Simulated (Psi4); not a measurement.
## CH6Si: single-point calculation

System: CH6Si.
Method: FNO-CCSD/6-31++G**, RHF (Psi4 1.11).

The atoms were displaced at random from an optimised geometry.

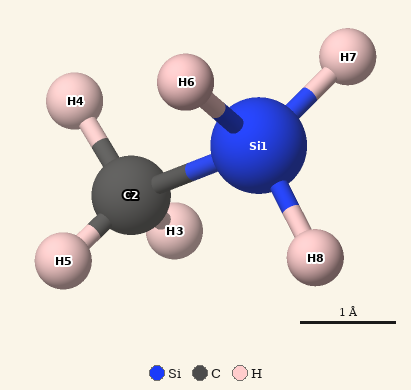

Fig. 1: The input geometry (ball-and-stick view, seen at a tilt; atoms are numbered from 1 in the order of the input).

## Input file (calc.py)
```python
import psi4

psi4.set_memory('1600 MB')
psi4.set_num_threads(1)
psi4.core.set_output_file('run.log', False)

with open('ch6si.xyz') as f:
    atoms = ''.join(f.readlines()[2:])
molecule = psi4.geometry('0 1\n' + atoms + '')

options = {'reference': 'rhf', 'freeze_core': True, 'cc_type': 'df', 'scf_type': 'df'}
psi4.set_options(options)

e, wfn = psi4.energy('fno-ccsd/6-31++G**', return_wfn=True)
print(f'fno-ccsd/6-31++G** energy: {e:.10f} Eh')
```

## File ch6si.xyz
```
8
CH6Si
Si    -0.073039     0.040281    -0.920373
C     -0.018831    -0.032980     0.993176
H     -0.960699     0.080392     1.352162
H      0.566875     0.958147     1.455259
H      0.417086    -0.904071     1.401801
H      1.407657    -0.017453    -1.377740
H     -0.669623     1.239452    -1.416836
H     -0.722896    -1.126015    -1.350130
```

Run as:
```bash
python calc.py
```

## Log
```
For method 'FNO-CCSD', SCF Algorithm Type (re)set to DISK_DF.

   => Loading Basis Set <=

    Name: 6-31++G**
    Role: ORBITAL
    Keyword: BASIS

         ---------------------------------------------------------
                                   SCF
                              RHF Reference
                        1 Threads,   1525 MiB Core
         ---------------------------------------------------------

  ==> Geometry <==

    Molecular point group: c1
    Full point group: C1

    Geometry (in Angstrom), charge = 0, multiplicity = 1:

       Center              X                  Y                   Z               Mass
    ------------   -----------------  -----------------  -----------------  -----------------
         SI          -0.024571152124     0.019347651039    -0.621265755144    27.976926534650
         C            0.029636847876    -0.053913348961     1.292283244856    12.000000000000
         H           -0.912231152124     0.059458651039     1.651269244856     1.007825032230
         H            0.615342847876     0.937213651039     1.754366244856     1.007825032230
         H            0.465553847876    -0.925004348961     1.700908244856     1.007825032230
         H            1.456124847876    -0.038386348961    -1.078632755144     1.007825032230
         H           -0.621155152124     1.218518651039    -1.117728755144     1.007825032230
         H           -0.674428152124    -1.146948348961    -1.051022755144     1.007825032230

  Running in c1 symmetry.

  Rotational constants: A =      1.87147  B =      0.35403  C =      0.35257 [cm^-1]
  Rotational constants: A =  56105.18935  B =  10613.46998  C =  10569.66121 [MHz]
  Nuclear repulsion =   62.397327069833338

  Charge       = 0
  Multiplicity = 1
  Electrons    = 26
  Nalpha       = 13
  Nbeta        = 13

  ==> Algorithm <==

  SCF Algorithm Type is DISK_DF.
  DIIS enabled.
  MOM disabled.
  Fractional occupation disabled.
  Guess Type is SAD.
  Energy threshold   = 1.00e-08
  Density threshold  = 1.00e-08
  Integral threshold = 1.00e-12

  ==> Primary Basis <==

  Basis Set: 6-31++G**
    Blend: 6-31++G**
    Number of shells: 42
    Number of basis functions: 78
    Number of Cartesian functions: 78
    Spherical Harmonics?: false
    Max angular momentum: 2

   => Loading Basis Set <=

    Name: (6-31++G** AUX)
    Role: JKFIT
    Keyword: DF_BASIS_SCF

  ==> Integral Setup <==

  ==> DiskDFJK: Density-Fitted J/K Matrices <==

    J tasked:                  Yes
    K tasked:                  Yes
    wK tasked:                  No
    Integrals threads:           1
    Memory [MiB]:             1144
    Algorithm:                Core
    Integral Cache:           SAVE
    Schwarz Cutoff:          1E-12
    Fitting Condition:       1E-10

   => Auxiliary Basis Set <=

  Basis Set: (6-31++G** AUX)
    Blend: AUG-CC-PVDZ-JKFIT
    Number of shells: 140
    Number of basis functions: 461
    Number of Cartesian functions: 461
    Spherical Harmonics?: false
    Max angular momentum: 3

  Minimum eigenvalue in the overlap matrix is 2.8894357101E-04.
  Reciprocal condition number of the overlap matrix is 2.7843821762E-05.
    Using symmetric orthogonalization.

  ==> Pre-Iterations <==

  SCF Guess: Superposition of Atomic Densities via on-the-fly atomic UHF (no occupation information).

   -------------------------
    Irrep   Nso     Nmo
   -------------------------
     A         78      78
   -------------------------
    Total      78      78
   -------------------------

  ==> Iterations <==

                           Total Energy        Delta E     RMS |[F,P]|

   @DF-RHF iter SAD:  -329.60221987896102   -3.29602e+02   0.00000e+00
   @DF-RHF iter   1:  -330.15624002028312   -5.54020e-01   4.98155e-03 DIIS/ADIIS
   @DF-RHF iter   2:  -330.24041074868035   -8.41707e-02   2.28711e-03 DIIS/ADIIS
   @DF-RHF iter   3:  -330.25830695160630   -1.78962e-02   3.90888e-04 DIIS/ADIIS
   @DF-RHF iter   4:  -330.25965005234616   -1.34310e-03   5.47770e-05 DIIS
   @DF-RHF iter   5:  -330.25967650488349   -2.64525e-05   1.24338e-05 DIIS
   @DF-RHF iter   6:  -330.25967805141295   -1.54653e-06   2.40102e-06 DIIS
   @DF-RHF iter   7:  -330.25967811446714   -6.30542e-08   4.47853e-07 DIIS
   @DF-RHF iter   8:  -330.25967811662713   -2.15999e-09   9.17782e-08 DIIS
   @DF-RHF iter   9:  -330.25967811671615   -8.90168e-11   1.45754e-08 DIIS
   @DF-RHF iter  10:  -330.25967811671882   -2.67164e-12   2.53565e-09 DIIS
  Energy and wave function converged.

  ==> Post-Iterations <==

    Orbital Energies [Eh]
    ---------------------

    Doubly Occupied:

       1A    -68.758047     2A    -11.213946     3A     -6.117583
       4A     -4.224108     5A     -4.223489     6A     -4.223045
       7A     -0.944043     8A     -0.708965     9A     -0.580025
      10A     -0.534767    11A     -0.489143    12A     -0.460824
      13A     -0.442790

    Virtual:

      14A      0.043738    15A      0.066094    16A      0.072248
      17A      0.074537    18A      0.095422    19A      0.103730
      20A      0.104646    21A      0.113612    22A      0.115927
      23A      0.161347    24A      0.184248    25A      0.187403
      26A      0.193235    27A      0.213976    28A      0.246537
      29A      0.249057    30A      0.264529    31A      0.319088
      32A      0.352297    33A      0.361447    34A      0.479931
      35A      0.517822    36A      0.522212    37A      0.578248
      38A      0.591866    39A      0.773990    40A      0.786099
      41A      0.926438    42A      0.938002    43A      0.945720
      44A      1.009471    45A      1.035878    46A      1.085422
      47A      1.154198    48A      1.224266    49A      1.342535
      50A      1.394755    51A      1.465299    52A      1.529617
      53A      1.535864    54A      1.745257    55A      1.773273
      56A      2.272585    57A      2.280792    58A      2.354673
      59A      2.387951    60A      2.409853    61A      2.437171
      62A      2.515223    63A      2.531202    64A      2.545249
      65A      2.568892    66A      2.608083    67A      2.705395
      68A      2.879607    69A      2.981407    70A      3.076417
      71A      3.128124    72A      3.201450    73A      3.256857
      74A      3.404645    75A      3.449572    76A      3.830848
      77A      3.987563    78A      4.835728

    Final Occupation by Irrep:
              A
    DOCC [    13 ]
    NA   [    13 ]
    NB   [    13 ]

  @DF-RHF Final Energy:  -330.25967811671882

   => Energetics <=

    Nuclear Repulsion Energy =             62.3973270698333380
    One-Electron Energy =                -579.4724607494295014
    Two-Electron Energy =                 186.8154555628773892
    Total Energy =                       -330.2596781167188169

Computation Completed

Properties will be evaluated at   0.000000,   0.000000,   0.000000 [a0]

Properties computed using the SCF density matrix

 Multipole Moments:

 ------------------------------------------------------------------------------------
     Multipole            Electronic (a.u.)      Nuclear  (a.u.)        Total (a.u.)
 ------------------------------------------------------------------------------------

 L = 1.  Multiply by 2.5417464519 to convert [e a0] to [Debye]
 Dipole X            :         -0.5474510            0.3080859           -0.2393650
 Dipole Y            :         -0.0925940            0.0987173            0.0061232
 Dipole Z            :         -1.6255679            1.7293609            0.1037930
 Magnitude           :                                                    0.2609715

 ------------------------------------------------------------------------------------

	total time  =          1 seconds =       0.02 minutes
  Constructing Basis Sets for FNOCC...

   => Loading Basis Set <=

    Name: (6-31++G** AUX)
    Role: JKFIT
    Keyword: DF_BASIS_SCF

   => Loading Basis Set <=

    Name: (6-31++G** AUX)
    Role: RIFIT
    Keyword: DF_BASIS_CC

        *******************************************************
        *                                                     *
        *                       DF-CCSD                       *
        *                 Density-fitted CCSD                 *
        *                                                     *
        *                                                     *
        *******************************************************

  ==> 3-index integrals <==

 => Primary Basis Set <=

  Basis Set: 6-31++G**
    Blend: 6-31++G**
    Number of shells: 42
    Number of basis functions: 78
    Number of Cartesian functions: 78
    Spherical Harmonics?: false
    Max angular momentum: 2

 => Auxiliary Basis Set <=

  Basis Set: (6-31++G** AUX)
    Blend: AUG-CC-PVDZ-RI
    Number of shells: 104
    Number of basis functions: 302
    Number of Cartesian functions: 346
    Spherical Harmonics?: true
    Max angular momentum: 3

  DFTensor Memory: Qso construction needs 0.028 GiB; user supplied 1.416 GiB.
    Number of auxiliary functions:         302

  ==> Frozen Natural Orbitals <==

        Doubles contribution to MP2 energy in full space:      -0.254864248119

        Cutoff for significant NO occupancy: 1.000e-06

        Number of virtual orbitals in original space:     65
        Number of virtual orbitals in truncated space:    65

  ==> Memory <==

        Total memory available:              1.490 [GiB]
        CCSD memory requirements:            0.041 [GiB]
            3-index integrals:               0.016 [GiB]
            CCSD intermediates:              0.026 [GiB]

  ==> Input parameters <==

        Freeze core orbitals?                 yes
        Use frozen natural orbitals?          yes
        r_convergence:                  1.000e-07
        e_convergence:                  1.000e-06
        Number of DIIS vectors:                 8
        Number of frozen core orbitals:         6
        Number of active occupied orbitals:     7
        Number of active virtual orbitals:     65
        Number of frozen virtual orbitals:      0

  Begin singles and doubles coupled cluster iterations

   Iter  DIIS          Energy       d(Energy)          |d(T)|     time
      0   0 1   -0.2548642484   -0.2548642484    0.2738824487        0
      1   1 1   -0.2828943437   -0.0280300953    0.0554517818        0
      2   2 1   -0.2906103258   -0.0077159820    0.0186506290        1
      3   3 1   -0.2938907869   -0.0032804611    0.0075294752        0
      4   4 1   -0.2939118873   -0.0000211004    0.0013701907        0
      5   5 1   -0.2939157110   -0.0000038236    0.0003535206        1
      6   6 1   -0.2939154741    0.0000002369    0.0001134801        0
      7   7 1   -0.2939160871   -0.0000006130    0.0000298642        1
      8   8 1   -0.2939162372   -0.0000001501    0.0000090189        0
      9   8 2   -0.2939161050    0.0000001322    0.0000031189        0
     10   8 3   -0.2939160960    0.0000000090    0.0000009936        0
     11   8 4   -0.2939160991   -0.0000000031    0.0000002589        1
     12   8 5   -0.2939161044   -0.0000000054    0.0000000818        0

  CCSD iterations converged!

        T1 diagnostic:                        0.009163025928
        D1 diagnostic:                        0.018950734571

        OS MP2 FNO correction:                0.000000000235
        SS MP2 FNO correction:                0.000000000061
        MP2 FNO correction:                   0.000000000296

        OS MP2 correlation energy:           -0.210552122995
        SS MP2 correlation energy:           -0.044312125124
        MP2 correlation energy:              -0.254864248119
      * MP2 total energy:                  -330.514542364838

        OS CCSD correlation energy:          -0.250457747460
        SS CCSD correlation energy:          -0.043458356664
        CCSD correlation energy:             -0.293916104124
      * CCSD total energy:                 -330.553594220843

  Total time for CCSD iterations:       3.55 s (user)
                                        0.38 s (system)
                                           4 s (total)

  Time per iteration:                   0.30 s (user)
                                        0.03 s (system)
                                        0.33 s (total)

	total time  =          4 seconds =       0.07 minutes

	total time  =          4 seconds =       0.07 minutes
```

## Standard output
```
fno-ccsd/6-31++G** energy: -330.5535942208 Eh
```

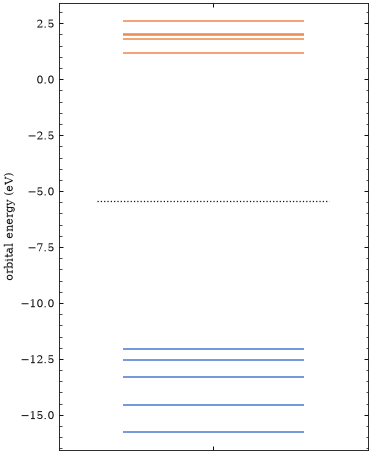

Fig. 2: Orbital energies near the frontier (SCF reference); the dotted line parts filled from empty levels, and levels within 0.02 eV of each other stand side by side. Highest filled −12.05 eV, lowest empty 1.19 eV, 13.24 eV apart.

## Key numbers

- outcome: converged
- total energy: −330.553594 hartree
- SCF energy: −330.259678 hartree
- MP2 energy: −330.514542 hartree
- CCSD energy: −330.553594 hartree
- correlation energy: −0.293916 hartree
- basis functions: 78
- T1 diagnostic: 0.009
- HOMO of the SCF reference: −12.05 eV
- LUMO of the SCF reference: 1.19 eV
- hardware: 1 thread of Intel Xeon (Sapphire Rapids), 64 GiB of memory available, shared host
- wall time: 6.9 s
- peak memory: 0.24 GiB
